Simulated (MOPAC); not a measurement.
# C4H12N2 (SMILES CC(C)(N)CN) at PM6-ORG

What is the vertical ionisation energy of C4H12N2 at PM6-ORG? 

The results are computed with MOPAC 23.2.5.

16 further runs of the same task are left out: 4 that didn't finish, 12 set aside as unsound or not needed.

## 1. The system as given

C4H12N2: 18 atoms, total charge 0, spin state singlet. SMILES: `CC(C)(N)CN`. Geometry: optimised at PM6-ORG. This is one conformer, not always the lowest.

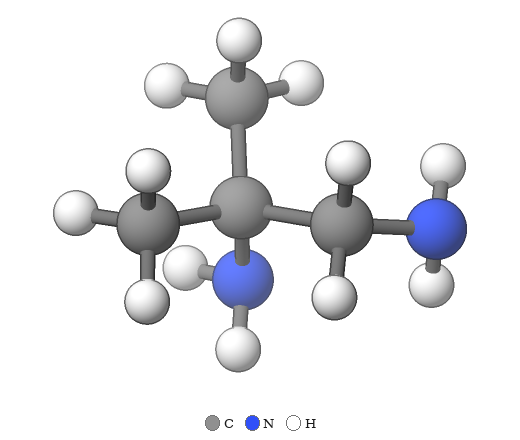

The structure, seen from a chosen angle (carbon grey, nitrogen blue, hydrogen white).

## 2. The harmonic vibrations at PM6-ORG

Contents of input.mop:

```
force thermo(298,398,100) pm6-org aux(precision=6) threads=1
PM6-ORG frequencies

C 0.391973 1 -1.385312 1 0.606764 1
C 0.172037 1 -0.092052 1 -0.202571 1
C 1.531003 1 0.396738 1 -0.752328 1
N -0.788580 1 -0.372901 1 -1.263939 1
C -0.450272 1 1.034486 1 0.692311 1
N -1.835225 1 0.824262 1 1.105839 1
H -0.549602 1 -1.774697 1 1.012142 1
H 0.821004 1 -2.180294 1 -0.013813 1
H 1.070139 1 -1.218265 1 1.451543 1
H 2.239576 1 0.630306 1 0.049909 1
H 2.002558 1 -0.360581 1 -1.388012 1
H 1.416971 1 1.302874 1 -1.357760 1
H -0.874679 1 0.396244 1 -1.851171 1
H -0.493687 1 -1.126052 1 -1.800451 1
H -0.389517 1 2.000456 1 0.141026 1
H 0.189296 1 1.162751 1 1.593957 1
H -1.896645 1 -0.017014 1 1.584650 1
H -2.393319 1 0.756492 1 0.314904 1
```

Command:

```bash
$ mopac input.mop
```

input.out:

```text
MOPAC v23.2.5
PM6-ORG CALCULATION RESULTS
[...]
           Empirical Formula: C4 H12 N2  =    18 atoms
      MOLECULAR POINT GROUP   :   C1
[...]
 DIPOLE           X         Y         Z       TOTAL
 POINT-CHG.    -0.209     0.845     0.076     0.874
 HYBRID        -0.111     1.300     1.396     1.911
 SUM           -0.320     2.144     1.472     2.621
          GRADIENT NORM =   0.10640
[...]
          ZERO POINT ENERGY      97.683 KCAL/MOL
[...]
 FREQUENCY            96.45         N  6 -- H 17         +21.0% (652.6%)     87.6%
[...]
 FREQUENCY           193.58         C  3 -- H 10         +30.4% (243.1%)      0.0%
[...]
 FREQUENCY          2992.63         N  4 -- H 13         +50.0% ( 74.3%)     97.0%
[...]
 FREQUENCY          2997.26         N  6 -- H 18         +50.5% ( 74.6%)     97.0%
[...]
 FREQUENCY          3244.49         N  4 -- H 14         +50.5% ( 67.0%)     99.6%
[...]
 FREQUENCY          3255.51         N  6 -- H 17         +51.4% ( 67.4%)     99.6%
[...]
   TEMP. (K)   PARTITION FUNCTION   H.O.F.    ENTHALPY  HEAT CAPACITY ENTROPY
                                   KCAL/MOL   CAL/MOLE    CAL/K/MOL  CAL/K/MOL
 298.00  VIB.     0.3624D+02                  3216.7079    23.9517    17.9287
         ROT.     0.1601D+06                   888.2803     2.9808    26.7943
         INT.     0.5801D+07                  4104.9882    26.9325    44.7231
         TRA.     0.8002D+27                  1480.4672     4.9680    39.3399
         TOT.                      -18.744    5585.4554    31.9005    84.0629
 298.00  VIB.     0.3624D+02                  3216.7079    23.9517    17.9287
         ROT.     0.1601D+06                   888.2803     2.9808    26.7943
[...]
           FORCE CONSTANT IN CARTESIAN COORDINATES (Millidynes/A)
    ATOM   CHEMICAL       X               Y               Z
   NUMBER   SYMBOL  FORCE CONSTANT  FORCE CONSTANT  FORCE CONSTANT
      1       C        7.343050        7.662221        7.713299
      2       C        7.692906        7.400793        7.685174
      3       C        7.622054        7.339525        7.661142
      4       N        7.845393        3.828646        8.826172
      5       C        7.703463        8.116860        7.079782
      6       N        7.307754        7.952393        4.898129
      7       H        1.355648        3.614857        0.435014
      8       H        1.322276        1.196278        2.820204
      9       H        1.308036        1.201805        2.820957
     10       H        0.735893        1.734707        2.855114
[...]
 * JOB ENDED NORMALLY *
[...]
```

Run time: 0.55 s. Hardware: 1 thread of Arm Neoverse N1, shared host.

## 3. The doublet cation: the energy at PM6-ORG

Contents of run.mop:

```
pm6-org 1scf disp doublet uhf charge=1 threads=1 aux(precision=6)
C4H12N2

C      0.391973 1    -1.385312 1     0.606764 1
C      0.172037 1    -0.092052 1    -0.202571 1
C      1.531003 1     0.396738 1    -0.752328 1
N     -0.788580 1    -0.372901 1    -1.263939 1
C     -0.450272 1     1.034486 1     0.692311 1
N     -1.835225 1     0.824262 1     1.105839 1
H     -0.549602 1    -1.774697 1     1.012142 1
H      0.821004 1    -2.180294 1    -0.013813 1
H      1.070139 1    -1.218265 1     1.451543 1
H      2.239576 1     0.630306 1     0.049909 1
H      2.002558 1    -0.360581 1    -1.388012 1
H      1.416971 1     1.302874 1    -1.357760 1
H     -0.874679 1     0.396244 1    -1.851171 1
H     -0.493687 1    -1.126052 1    -1.800451 1
H     -0.389517 1     2.000456 1     0.141026 1
H      0.189296 1     1.162751 1     1.593957 1
H     -1.896645 1    -0.017014 1     1.584650 1
H     -2.393319 1     0.756492 1     0.314904 1
```

Command:

```bash
$ mopac run.mop
```

run.out, cut to the lines that bear on the results:

```text
MOPAC v23.2.5
PM6-ORG CALCULATION RESULTS
[...]
           Empirical Formula: C4 H12 N2  =    18 atoms
      MOLECULAR POINT GROUP   :   C1
[...]
     SCF FIELD WAS ACHIEVED
[...]
                              SUM =        176.48681 KCAL/MOL = FINAL HEAT OF FORMATION
          TOTAL ENERGY            =      -1004.12698 EV
          ELECTRONIC ENERGY       =      -4714.10547 EV
          CORE-CORE REPULSION     =       3709.97849 EV
          COSMO AREA              =        137.32 SQUARE ANGSTROMS
          COSMO VOLUME            =        133.73 CUBIC ANGSTROMS
          IONIZATION POTENTIAL    =         13.815925 EV
          ALPHA SOMO LUMO (EV)    =        -13.850 -3.629
          BETA  SOMO LUMO (EV)    =        -13.816 -8.052
          NO. OF ALPHA ELECTRONS  =         19
          NO. OF BETA  ELECTRONS  =         18
          MOLECULAR WEIGHT        =         88.1522         POINT GROUP:  C1
[...]
                             CARTESIAN COORDINATES
   1    C        0.391973000    -1.385312000     0.606764000
[...]
              NET ATOMIC CHARGES AND DIPOLE CONTRIBUTIONS
  ATOM NO.   TYPE          CHARGE      No. of ELECS.   s-Pop       p-Pop
    1          C          -0.194230        4.1942     0.99070     3.20353
    2          C           0.153037        3.8470     1.05382     2.79314
    3          C          -0.213982        4.2140     0.99709     3.21690
    4          N          -0.395953        5.3960     1.66724     3.72871
    5          C          -0.129739        4.1297     1.05812     3.07162
    6          N           0.283160        4.7168     1.55071     3.16613
    7          H           0.060986        0.9390     0.93901
    8          H           0.098908        0.9011     0.90109
    9          H           0.085410        0.9146     0.91459
   10          H           0.089195        0.9108     0.91080
   11          H           0.098358        0.9016     0.90164
   12          H           0.077263        0.9227     0.92274
[...]
 DIPOLE           X         Y         Z       TOTAL
 POINT-CHG.    -4.017     2.007     3.011     5.407
 HYBRID         0.329     0.189    -0.496     0.625
 SUM           -3.688     2.196     2.515     4.975
[...]
                    (S**2)  =    0.758038
[...]
 * JOB ENDED NORMALLY *
[...]
```

Wall time 0.06 s (1 thread of Arm Neoverse N1, shared host).

## 4. Summary of results

Level: PM6-ORG.

| quantity | value |
| --- | --- |
| run 2, PM6-ORG: heat of formation | -18.7 kcal/mol |
| run 2, PM6-ORG: lowest harmonic wavenumber | 96 cm⁻¹ |
| run 2, PM6-ORG: highest harmonic wavenumber | 3256 cm⁻¹ |
| run 2, PM6-ORG: zero-point energy | 408.7 kJ/mol |
| doublet cation: total energy | -36.90099 Eh |
| doublet cation: HOMO energy (over α and β) | -13.82 eV |
| doublet cation: LUMO energy (over α and β) | -8.05 eV |
| doublet cation: dispersion energy | -140.15 kJ/mol |
| doublet cation: heat of formation | 176.5 kcal/mol |
| doublet cation: ⟨S²⟩ | 0.758 |
| vertical ionisation energy (to the doublet cation) | 8.466 eV |

In words: Removing an electron at fixed nuclei costs 8.47 eV (195 kcal/mol). All 48 modes (run 2, PM6-ORG) are real, so the shape is a minimum at this level.
